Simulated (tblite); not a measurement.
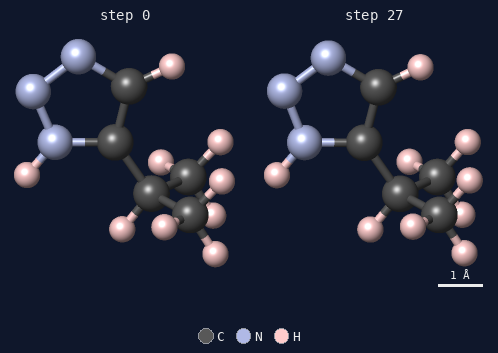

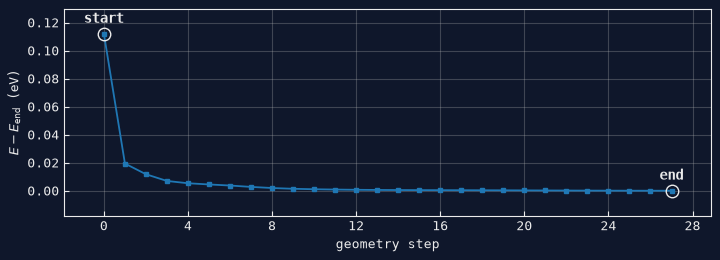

First and last geometry of a relaxation of C5H9N3, with the history of the run. The picture is a ball-and-stick view, seen from a free direction.

All numbers below come from tblite 0.8.0, GFN2-xTB geometry optimisation, gas phase. 

What do the curves and the structures tell?

Answer. It converged. The atom that moves furthest after the best rigid fit is an H atom (0.054 Å). Largest moves by element: H 0.054 Å, N 0.053 Å, C 0.024 Å. Among the contacts that change: N–N 1.326 → 1.275 Å, C–H 1.107 → 1.087 Å, C–N 1.363 → 1.346 Å, C–H 1.086 → 1.070 Å. Among the angles between lasting bonds that change: N–N–H 118.7° → 121.1°. The energy falls by 0.112 eV in 27 geometry steps.

Cost: the GFN2-xTB geometry optimisation behind this (17 atoms in its input) took 0.32 s on one thread of AMD EPYC 7571, with a peak memory of 0.18 GiB. The host was shared, so the time is rough.
